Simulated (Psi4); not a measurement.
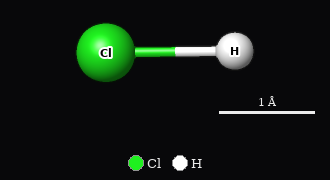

Fig. 1: The starting structure (ball-and-stick view, seen on its broad side). Bond lengths as drawn: Cl–H 1.37 Å.

# Run report: HCl, geometry relaxation (part 1 of 2)

HCl, SMILES Cl, computed with BLYP/6-311G**, RKS (Psi4 1.11).

The geometry comes from this level: MMFF94 from SMILES.

**Input (job.py)**
```python
import psi4
from rdkit import Chem
from rdkit.Chem import AllChem

psi4.set_memory('1600 MB')
psi4.set_num_threads(1)
psi4.set_output_file('run.log', False)

rd = Chem.AddHs(Chem.MolFromSmiles('Cl'))
AllChem.EmbedMolecule(rd, randomSeed=354)
AllChem.MMFFOptimizeMolecule(rd, maxIters=2000)
atoms = '\n'.join(Chem.MolToXYZBlock(rd).splitlines()[2:])
m = psi4.geometry('0 1\n' + atoms + '\nsymmetry c1')

psi4.set_options(dict(basis='6-311G**', geom_maxiter=60))

e = psi4.optimize("blyp")
print(f'blyp energy: {e:.10f} Eh')
m.save_xyz_file('final.xyz', False)
```

Machine: 1 thread of AMD EPYC (Zen 3), 64 GiB of memory available, shared host.

Launch command:
```bash
python job.py
```

**What the program printed**
```
-----------------------------------------

    			 OPTKING 3.0: for geometry optimizations

    			        with contributions from

    			-----------------------------------------

		 -- Optimization Parameters --
	GEOM_MAXITER                   =              60
	ALG_GEOM_MAXITER               =              50
	PRINT                          =               1
	OPT_TYPE                       =             MIN
	STEP_TYPE                      =             RFO
	PROGRAM                        =            PSI4
	STEEPEST_DESCENT_TYPE          =         OVERLAP
	CONJUGATE_GRADIENT_TYPE        =        FLETCHER
	OPT_COORDINATES                =        INTERNAL
	RFO_FOLLOW_ROOT                =           False
	RFO_ROOT                       =               0
	ACCEPT_SYMMETRY_BREAKING       =           False
	DYNAMIC_LVL                    =               0
	DYNAMIC_LVL_MAX                =               0
	IRC_STEP_SIZE                  =             0.2
	IRC_DIRECTION                  =         FORWARD
	IRC_POINTS                     =              20
	IRC_MODE                       =          NORMAL
	IRC_CONVERGENCE                =            -0.7
	INTRAFRAG_STEP_LIMIT           =             0.5
	INTRAFRAG_STEP_LIMIT_MIN       =           0.001
	INTRAFRAG_STEP_LIMIT_MAX       =             1.0
	INTERFRAG_STEP_LIMIT           =             0.5
	INTERFRAG_STEP_LIMIT_MIN       =           0.001
	INTERFRAG_STEP_LIMIT_MAX       =             1.0
	ENSURE_BT_CONVERGENCE          =           False
	SIMPLE_STEP_SCALING            =           False
	CONSECUTIVE_BACKSTEPS          =               0
	RFO_NORMALIZATION_MAX          =             100
	RSRFO_ALPHA_MAX                =     100000000.0
	PRINT_TRAJECTORY_XYZ_FILE      =           False
	WRITE_TRAJECTORY               =           False
	FROZEN_DISTANCE                =
	FROZEN_BEND                    =
gradient() will perform analytic gradient computation.

   => Loading Basis Set <=

    Name: 6-311G**
    Role: ORBITAL
    Keyword: BASIS

         ---------------------------------------------------------
                                   SCF
                              RKS Reference
                        1 Threads,   1525 MiB Core
         ---------------------------------------------------------

  ==> Geometry <==

    Molecular point group: c1
    Full point group: C_inf_v

    Geometry (in Angstrom), charge = 0, multiplicity = 1:

       Center              X                  Y                   Z               Mass
    ------------   -----------------  -----------------  -----------------  -----------------
         CL           0.000000000000     0.000000000000     0.038260772786    34.968852682000
         H            0.000000000000     0.000000000000    -1.327547227214     1.007825032230

  Running in c1 symmetry.

  Rotational constants: A = ************  B =      9.22511  C =      9.22511 [cm^-1]
  Rotational constants: A = ************  B = 276561.94833  C = 276561.94833 [MHz]
  Nuclear repulsion =    6.586586534410403

  Charge       = 0
  Multiplicity = 1
  Electrons    = 18
  Nalpha       = 9
  Nbeta        = 9

  ==> Algorithm <==

  SCF Algorithm Type is DF.
  DIIS enabled.
  MOM disabled.
  Fractional occupation disabled.
  Guess Type is SAD.
  Energy threshold   = 1.00e-08
  Density threshold  = 1.00e-08
  Integral threshold = 1.00e-12

  ==> Primary Basis <==

  Basis Set: 6-311G**
    Blend: 6-311G**
    Number of shells: 16
    Number of basis functions: 32
    Number of Cartesian functions: 33
    Spherical Harmonics?: true
    Max angular momentum: 2

  ==> DFT Potential <==

   => LibXC <=

    Version 7.1.2

   => Composite Functional: BLYP <=

    BLYP GGA Exchange-Correlation Functional

    Deriv               =              1
    GGA                 =           TRUE
    Meta                =          FALSE

    Exchange Hybrid     =          FALSE
    MP2 Hybrid          =          FALSE

   => Exchange Functionals <=

    1.0000     XC_GGA_X_B88

   => Correlation Functionals <=

    1.0000     XC_GGA_C_LYP

   => LibXC Density Thresholds  <==

    XC_GGA_C_LYP:  1.00E-14
    XC_GGA_X_B88:  1.00E-15

   => Molecular Quadrature <=

    Radial Scheme          =       TREUTLER
    Pruning Scheme         =           NONE
    Nuclear Scheme         =       TREUTLER

    Blocking Scheme        =         OCTREE
    BS radius alpha        =              1
    Pruning alpha          =              1
    Radial Points          =             75
    Spherical Points       =            302
    Total Points           =          42862
    Total Blocks           =            387
    Max Points             =            252
    Max Functions          =             32
    Weights Tolerance      =       1.00E-15

   => Loading Basis Set <=

    Name: (6-311G** AUX)
    Role: JKFIT
    Keyword: DF_BASIS_SCF
 [-0.00000000 -0.00000000 -0.03220484]]
	   0.244605

	         Geometry (au)                                       Gradient (au)
   0.0000000000   0.0000000000   0.0723023819		   0.0000000000   0.0000000000   0.0322055157
   0.0000000000   0.0000000000  -2.5087006780		  -0.0000000000  -0.0000000000  -0.0322048410

	        --- Internal Coordinate Step in ANG or DEG, aJ/ANG or AJ/DEG ---
	-------------------------------------------------------------------------------
	           Coordinate      Previous         Force          Change          New
	           ----------      --------        ------          ------        ------
	               R(1,2)       1.36581       -0.26533       -0.06850       1.29730
	-------------------------------------------------------------------------------

	                            ===> Fragment 1 <==

	 Z (Atomic Numbers)          Masses                          Geom
	      17.000000            34.968853          0.00000000  0.00000000  0.00757458
	       1.000000             1.007825          0.00000000  0.00000000 -2.44397287

	 - Coordinate -           - BOHR/RAD -       - ANG/DEG -
	 R(1,2)           =         2.451547           1.297303

	                                 ==> Convergence Check <==

	Measures of convergence in internal coordinates in au.

	Criteria marked as inactive (o), active & met (*), and active & unmet ( ).

	----------------------------------------------------------------------------------------------~
	   Step    Total Energy     Delta E     Max Force     RMS Force      Max Disp      RMS Disp   ~
	----------------------------------------------------------------------------------------------~
	  Convergence Criteria     1.00e-06 *    3.00e-04 *             o    1.20e-03 *             o~
	----------------------------------------------------------------------------------------------~
	     1    -460.80981133   -4.61e+02      3.22e-02      3.22e-02 o    1.29e-01      1.29e-01 o  ~
	----------------------------------------------------------------------------------------------

 [-0.00000000  0.00000000 -0.00015558]]

 	   0.247568

	   0.247568

	         Geometry (au)                                       Gradient (au)
   0.0000000000   0.0000000000   0.0686759047		   0.0000000000   0.0000000000   0.0001566519
   0.0000000000   0.0000000000  -2.3828715460		  -0.0000000000   0.0000000000  -0.0001555777

	Current energy:      -460.8120406032
	Energy change for the previous step:
		Actual       :        -0.0022292699
		Projected    :        -0.0020845705

	        --- Internal Coordinate Step in ANG or DEG, aJ/ANG or AJ/DEG ---
	-------------------------------------------------------------------------------
	           Coordinate      Previous         Force          Change          New
	           ----------      --------        ------          ------        ------
	               R(1,2)       1.29730       -0.00129       -0.00033       1.29697
	-------------------------------------------------------------------------------

	                            ===> Fragment 1 <==

	 Z (Atomic Numbers)          Masses                          Geom
	      17.000000            34.968853          0.00000000  0.00000000  0.06836061
	       1.000000             1.007825          0.00000000  0.00000000 -2.38255625

	 - Coordinate -           - BOHR/RAD -       - ANG/DEG -
	 R(1,2)           =         2.450917           1.296969

	                                 ==> Convergence Check <==

	Measures of convergence in internal coordinates in au.

	Criteria marked as inactive (o), active & met (*), and active & unmet ( ).

	----------------------------------------------------------------------------------------------
	   Step    Total Energy     Delta E     Max Force     RMS Force      Max Disp      RMS Disp
	----------------------------------------------------------------------------------------------
	  Convergence Criteria     1.00e-06 *    3.00e-04 *             o    1.20e-03 *             o
	----------------------------------------------------------------------------------------------
	     2    -460.81204060   -2.23e-03      1.56e-04 *    1.56e-04 o    6.31e-04 *    6.31e-04 o  ~
	----------------------------------------------------------------------------------------------

	                      ===> Final Convergence Report <===

	----------------------------------------------------------------------------
	|   Required Criteria    |  One or More Criteria  |   Alternate Criteria   |
	----------------------------------------------------------------------------
	| [x]     max_force      | [ ]       max_DE       |                        |
	|                        | [x]      max_disp      |                        |
	----------------------------------------------------------------------------

	Fragment 1 (Ang)

	   Cl   0.0000000000   0.0000000000   0.0361748758
	    H   0.0000000000   0.0000000000  -1.2607944702

	==> Optimization Summary <==

	Measures of convergence in internal coordinates in au. (Any backward steps not shown.)

	---------------------------------------------------------------------------------------------------------------  ~

	 Step         Total Energy             Delta E       MAX Force       RMS Force        MAX Disp        RMS Disp   ~

	---------------------------------------------------------------------------------------------------------------  ~

	     1    -460.809811333214   -460.809811333214      0.03220518      0.03220518      0.12945561      0.12945561  ~
	     2    -460.812040603163     -0.002229269950      0.00015611      0.00015611      0.00063059      0.00063059  ~
	----------------------------------------------------------------------------------------------------------------

---

Next Geometry in Ang
	Fragment 1 (Ang)

	   Cl   0.0000000000   0.0000000000   0.0040082937
	    H   0.0000000000   0.0000000000  -1.2932947481

    Structure for next step:
    Molecular point group: c1
    Full point group: C_inf_v

    Geometry (in Angstrom), charge = 0, multiplicity = 1:

    CL           0.000000000000     0.000000000000     0.036341723664
    H            0.000000000000     0.000000000000    -1.260961318075

gradient() will perform analytic gradient computation.

   => Loading Basis Set <=

    Name: 6-311G**
    Role: ORBITAL
    Keyword: BASIS

         ---------------------------------------------------------
                                   SCF
                              RKS Reference
                        1 Threads,   1525 MiB Core
         ---------------------------------------------------------

  ==> Geometry <==
```

Timing: the Psi4 run behind this (2 atoms in its input) took 8.7 s of wall time on one thread of AMD EPYC 7R43 (Zen 3). The machine was shared with other jobs, which can slow a run.
